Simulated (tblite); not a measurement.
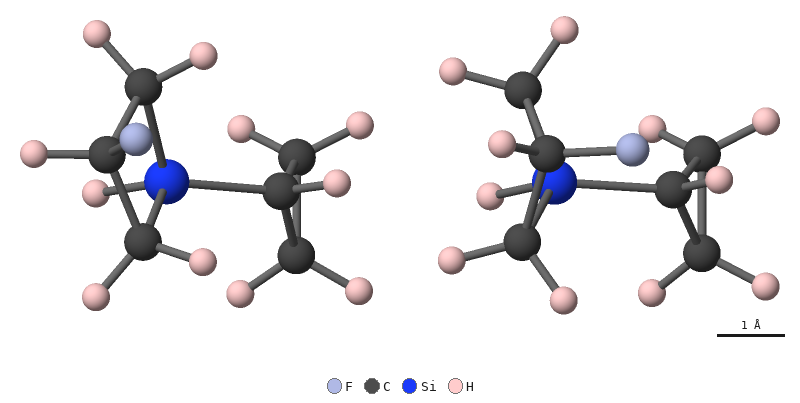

Two geometries of C₆H₁₁FSi, drawn at one scale. One is the start of a relaxation, the other its converged end. Style: ball-and-stick. Shown from a free direction.

Computed with GFN2-xTB geometry optimisation, gas phase (tblite). 

Which geometry has the lower energy?

The left one is the relaxed one. The energy falls by 40.5 kJ/mol in 87 geometry steps. The largest move after the best rigid fit is that of the F atom, 1.67 Å. By element the largest moves are F 1.67 Å, H 1.33 Å, C 0.61 Å, Si 0.21 Å. Near-neighbour distances that change, for instance: C–C 1.574 → 1.531 Å, C–Si 1.877 → 1.912 Å, C–F 1.351 → 1.381 Å, C–Si 1.849 → 1.874 Å. Bond angles that change, for instance: Si–C–H 113.5° → 120.5°, Si–C–H 113.5° → 120.5°, C–C–C 95.1° → 100.8°. Among other motions, torsion angles change about C–C by about 45°, C–C by about 45°, C–Si by about 40°. Cost: 0.53 s on 1 thread of Arm Neoverse V2, with other jobs on the host.
